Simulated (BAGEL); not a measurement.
**C2H6Li2 ((LiMe)2 ring): levels of theory compared**

Aim: a comparison of 4 runs (B3LYP/6-31G*, B3LYP/def2-SVPD, PBE0/def2-SVPD, RI-MP2/def2-SVPD) of C2H6Li2 ((LiMe)2 ring). 

The calculation is run with BAGEL 1.2.2.

4 further runs of the same task are left out: 2 that didn't finish, 2 set aside as unsound or not needed. Runs told in other sessions of the task aren't counted.

**1. The system as given**

C2H6Li2 has 10 atoms, charge 0, and is taken as a singlet. Geometry: a GFN2-xTB relaxation, a rough one for these elements and not checked as a minimum.

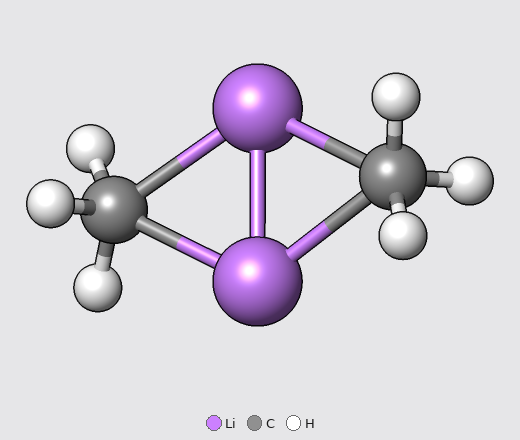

The structure, seen from a chosen angle (lithium purple, carbon grey, hydrogen white).

**2. The energy at B3LYP/6-31G(d) (density fitting with qzvpp-jkfit, spherical functions) (run 1)**

File dft.json:

```json
{ "bagel": [

{
  "title": "molecule",
  "basis": "6-31gs.json",
  "df_basis": "qzvpp-jkfit",
  "angstrom": true,
  "geometry": [
    { "atom": "Li", "xyz": [    0.962290,    0.187490,    0.480550 ] },
    { "atom": "C", "xyz": [    0.344840,    1.414080,   -1.239450 ] },
    { "atom": "Li", "xyz": [   -0.832450,   -0.341370,   -0.625540 ] },
    { "atom": "C", "xyz": [   -0.334650,   -1.425560,    1.225030 ] },
    { "atom": "H", "xyz": [   -0.606280,    1.877660,   -1.528500 ] },
    { "atom": "H", "xyz": [    0.876390,    1.252510,   -2.178670 ] },
    { "atom": "H", "xyz": [    0.887220,    2.232880,   -0.750190 ] },
    { "atom": "H", "xyz": [   -0.857290,   -1.008800,    2.091620 ] },
    { "atom": "H", "xyz": [   -0.976240,   -2.246180,    0.883280 ] },
    { "atom": "H", "xyz": [    0.536170,   -1.942700,    1.641850 ] }
  ]
},
{ "title": "ks", "xc_func": "b3lyp" },
{ "title": "print", "file": "orbitals.molden", "orbitals": true }

]}
```

The basis set 6-31G* is read from a file made from the Basis Set Exchange's data (not shown).

The run is started by

```bash
$ BAGEL_NUM_THREADS=1 BAGEL dft.json > dft.out
```

Standard output:

```text
* using 1 threads per process

  ===============================================================
  ===============================================================

  *** Geometry ***

  { "atom" : "Li", "xyz" : [      1.818465,      0.354305,      0.908108 ] },
  { "atom" : "C", "xyz" : [      0.651653,      2.672224,     -2.342221 ] },
  { "atom" : "Li", "xyz" : [     -1.573103,     -0.645096,     -1.182099 ] },
  { "atom" : "C", "xyz" : [     -0.632397,     -2.693918,      2.314971 ] },
  { "atom" : "H", "xyz" : [     -1.145703,      3.548263,     -2.888446 ] },
  { "atom" : "H", "xyz" : [      1.656137,      2.366901,     -4.117090 ] },
  { "atom" : "H", "xyz" : [      1.676603,      4.219532,     -1.417654 ] },
  { "atom" : "H", "xyz" : [     -1.620043,     -1.906356,      3.952589 ] },
  { "atom" : "H", "xyz" : [     -1.844826,     -4.244665,      1.669157 ] },
  { "atom" : "H", "xyz" : [      1.013214,     -3.671171,      3.102647 ] },

  Number of auxiliary basis functions:      360

  Since a DF basis is specified, we compute 2- and 3-index integrals:
    o Being stored without compression. Storage requirement is 0.013 GB

  Number of basis functions:       68
  Number of electrons      :       24

    * METHOD: MOLECULE                             0.11

  *** Kohn-Sham DFT ***

    * Removing 20726 points whose weight is below 1.00e-10
    * Grid points: 128334

  === Nuclear Repulsion ===
    55.9824620271

       - DIIS with orbital gradients will be used.

  === KS iteration (b3lyp / 6-31gs.json) ===
      0        -81.09044708          0.11031299           0.24
      1        -80.70743733          0.12449989           0.23
      2        -87.07252803          0.11581832           0.23
      3        -94.76624221          0.01351694           0.23
      4        -94.85041822          0.00722965           0.23
      5        -94.86193268          0.00429714           0.22
      6        -94.86610999          0.00224637           0.23
      7        -94.86765275          0.00027552           0.23
      8        -94.86767440          0.00007245           0.22
      9        -94.86767589          0.00001870           0.23
     10        -94.86767600          0.00000225           0.23
     11        -94.86767600          0.00000024           0.23
     12        -94.86767600          0.00000009           0.23
     13        -94.86767600          0.00000001           0.22
    * SCF iteration converged.

    * Permanent dipole moment:
           (   -0.058429,     0.068567,     0.057312) a.u.

    * METHOD: KS                                   3.78

    * METHOD: PRINT                                0.01

  ===============================================================
```

Wall time 4.2 s (1 thread of Arm Neoverse V2, shared host); peak memory 0.39 GiB.

**3. The energy at B3LYP/def2-SVPD (density fitting with qzvpp-jkfit) (run 2)**

File input.json:

```json
{ "bagel" : [

{
  "title" : "molecule",
  "basis" : "def2-svpd.json",
  "df_basis" : "qzvpp-jkfit",
  "angstrom" : true,
  "geometry" : [
    { "atom" : "Li", "xyz" : [       0.962290,       0.187490,       0.480550 ] },
    { "atom" : "C", "xyz" : [       0.344840,       1.414080,      -1.239450 ] },
    { "atom" : "Li", "xyz" : [      -0.832450,      -0.341370,      -0.625540 ] },
    { "atom" : "C", "xyz" : [      -0.334650,      -1.425560,       1.225030 ] },
    { "atom" : "H", "xyz" : [      -0.606280,       1.877660,      -1.528500 ] },
    { "atom" : "H", "xyz" : [       0.876390,       1.252510,      -2.178670 ] },
    { "atom" : "H", "xyz" : [       0.887220,       2.232880,      -0.750190 ] },
    { "atom" : "H", "xyz" : [      -0.857290,      -1.008800,       2.091620 ] },
    { "atom" : "H", "xyz" : [      -0.976240,      -2.246180,       0.883280 ] },
    { "atom" : "H", "xyz" : [       0.536170,      -1.942700,       1.641850 ] }
  ]
},

{ "title" : "ks", "xc_func" : "b3lyp" },

{ "title" : "print", "file" : "orbitals.molden", "orbitals" : true }

]}
```

The basis set def2-SVPD is read from a file made from the Basis Set Exchange's data (not shown).

The run is started by

```bash
$ BAGEL_NUM_THREADS=1 BAGEL input.json > input.out
```

Standard output:

```text
* using 1 threads per process

  ===============================================================
  ===============================================================

  *** Geometry ***

  { "atom" : "Li", "xyz" : [      1.818465,      0.354305,      0.908108 ] },
  { "atom" : "C", "xyz" : [      0.651653,      2.672224,     -2.342221 ] },
  { "atom" : "Li", "xyz" : [     -1.573103,     -0.645096,     -1.182099 ] },
  { "atom" : "C", "xyz" : [     -0.632397,     -2.693918,      2.314971 ] },
  { "atom" : "H", "xyz" : [     -1.145703,      3.548263,     -2.888446 ] },
  { "atom" : "H", "xyz" : [      1.656137,      2.366901,     -4.117090 ] },
  { "atom" : "H", "xyz" : [      1.676603,      4.219532,     -1.417654 ] },
  { "atom" : "H", "xyz" : [     -1.620043,     -1.906356,      3.952589 ] },
  { "atom" : "H", "xyz" : [     -1.844826,     -4.244665,      1.669157 ] },
  { "atom" : "H", "xyz" : [      1.013214,     -3.671171,      3.102647 ] },

  Number of auxiliary basis functions:      360

  Since a DF basis is specified, we compute 2- and 3-index integrals:
    o Being stored without compression. Storage requirement is 0.036 GB

  Number of basis functions:      112
  Number of electrons      :       24

    * METHOD: MOLECULE                             0.13

  *** Kohn-Sham DFT ***

    * Removing 20726 points whose weight is below 1.00e-10
    * Grid points: 128334

  === Nuclear Repulsion ===
    55.9824620271

       - DIIS with orbital gradients will be used.

  === KS iteration (b3lyp / def2-svpd.json) ===
      0        -78.52746234          0.07727403           0.40
      1        -77.58604012          0.12390392           0.39
      2        -86.16368479          0.08708488           0.39
      3        -94.40161444          0.02412017           0.39
      4        -94.77906516          0.00906352           0.39
      5        -94.79510429          0.00682166           0.38
      6        -94.80440065          0.00497607           0.38
      7        -94.81509430          0.00026564           0.38
      8        -94.81512378          0.00005343           0.38
      9        -94.81512464          0.00002708           0.38
     10        -94.81512494          0.00000657           0.38
     11        -94.81512495          0.00000127           0.38
     12        -94.81512495          0.00000020           0.38
     13        -94.81512495          0.00000003           0.38
     14        -94.81512495          0.00000001           0.38
    * SCF iteration converged.

    * Permanent dipole moment:
           (   -0.070532,     0.081462,     0.072109) a.u.

    * METHOD: KS                                   6.50

    * METHOD: PRINT                                0.02

  ===============================================================
```

Wall time 6.9 s (1 thread of Arm Neoverse V2, shared host); peak memory 0.62 GiB.

Run 3 isn't shown in full; the table further down has it.

**4. A single-point energy at RI-MP2/def2-SVPD (density fitting with qzvpp-jkfit) (run 4)**

Changes to input.json since step 3:

```diff
@@ -6,3 +6,3 @@
   "df_basis" : "qzvpp-jkfit",
-  "angstrom" : true,
+  "angstrom" : "true",
   "geometry" : [
@@ -21,5 +21,5 @@
 
-{ "title" : "ks", "xc_func" : "b3lyp" },
+{ "title" : "hf" },
 
-{ "title" : "print", "file" : "orbitals.molden", "orbitals" : true }
+{ "title" : "mp2", "ncore" : 2 }
```

The basis set def2-SVPD is read from a file made from the Basis Set Exchange's data (not shown).

The run is started by

```bash
$ BAGEL_NUM_THREADS=1 BAGEL input.json > input.out
```

Standard output:

```text
* using 1 threads per process

  ===============================================================
  ===============================================================

  *** Geometry ***

  { "atom" : "Li", "xyz" : [      1.818465,      0.354305,      0.908108 ] },
  { "atom" : "C", "xyz" : [      0.651653,      2.672224,     -2.342221 ] },
  { "atom" : "Li", "xyz" : [     -1.573103,     -0.645096,     -1.182099 ] },
  { "atom" : "C", "xyz" : [     -0.632397,     -2.693918,      2.314971 ] },
  { "atom" : "H", "xyz" : [     -1.145703,      3.548263,     -2.888446 ] },
  { "atom" : "H", "xyz" : [      1.656137,      2.366901,     -4.117090 ] },
  { "atom" : "H", "xyz" : [      1.676603,      4.219532,     -1.417654 ] },
  { "atom" : "H", "xyz" : [     -1.620043,     -1.906356,      3.952589 ] },
  { "atom" : "H", "xyz" : [     -1.844826,     -4.244665,      1.669157 ] },
  { "atom" : "H", "xyz" : [      1.013214,     -3.671171,      3.102647 ] },

  Number of auxiliary basis functions:      360

  Since a DF basis is specified, we compute 2- and 3-index integrals:
    o Being stored without compression. Storage requirement is 0.036 GB

  Number of basis functions:      112
  Number of electrons      :       24

    * METHOD: MOLECULE                             0.14

  *** RHF ***

  === Nuclear Repulsion ===
    55.9824620271

      * DIIS with orbital gradients will be used.

  === RHF iteration (def2-svpd.json) ===
      0        -93.72868777          0.02474006           0.04
      1        -93.97215054          0.01275711           0.03
      2        -94.04174309          0.00130008           0.03
      3        -94.04298103          0.00020037           0.04
      4        -94.04301374          0.00004519           0.04
      5        -94.04301538          0.00000750           0.04
      6        -94.04301544          0.00000255           0.04
      7        -94.04301545          0.00000084           0.04
      8        -94.04301545          0.00000026           0.04
      9        -94.04301545          0.00000006           0.04
     10        -94.04301545          0.00000002           0.04
     11        -94.04301545          0.00000001           0.04
    * SCF iteration converged.

    * Permanent dipole moment:
           (   -0.077793,     0.090453,     0.079852) a.u.

    * METHOD: HF                                   0.54

  *** RHF ***

  === Nuclear Repulsion ===
    55.9824620271

      * DIIS with orbital gradients will be used.

  === RHF iteration (def2-svpd.json) ===
      0        -94.04301545          0.00000000           0.03
    * SCF iteration converged.

    * Permanent dipole moment:
           (   -0.077793,     0.090453,     0.079852) a.u.

  === DF-MP2 calculation ===

    * freezing 2 orbitals
    * 3-index integral transformation done
    * assembly done

      MP2 correlation energy:   -0.3604525903      0.04

      MP2 total energy:        -94.4034680396

    * METHOD: MP2                                  0.13

  ===============================================================
```

It took 0.96 s on 1 thread of Arm Neoverse V2, shared host.

**5. The series**

```csv
run,level,frozen core orbitals,energy (Eh),dipole moment (D),HOMO energy (eV),LUMO energy (eV),wall time
1,"B3LYP/6-31G* (density fitting with qzvpp-jkfit, spherical functions)",–,-94.867676,0.27,-5.09,-0.52,4.2 s
2,B3LYP/def2-SVPD (density fitting with qzvpp-jkfit),–,-94.815125,0.33,-5.34,-0.73,6.9 s
3,PBE0/def2-SVPD (density fitting with qzvpp-jkfit),–,-94.647371,0.32,-5.53,-0.49,7.2 s
4,RI-MP2/def2-SVPD (density fitting with qzvpp-jkfit),2,-94.403468,–,–,–,0.96 s
```

**6. What came out**

| quantity | value |
| --- | --- |
| run 4: total energy | -94.40347 Eh |
| run 4: correlation energy (2 core orbitals frozen) | -360.5 mEh |

**Reading.** Over runs 1, 2, 3 the dipole moment (its size) runs from 0.27 D (B3LYP/6-31G*) to 0.33 D (B3LYP/def2-SVPD). Over runs 1, 2, 3 the HOMO–LUMO gap runs from 4.57 eV (B3LYP/6-31G*) to 5.04 eV (PBE0/def2-SVPD). The two ends differ in method and basis. Totals of different functionals can't be ranked against each other. All runs together took 19 s, the longest 7.2 s.
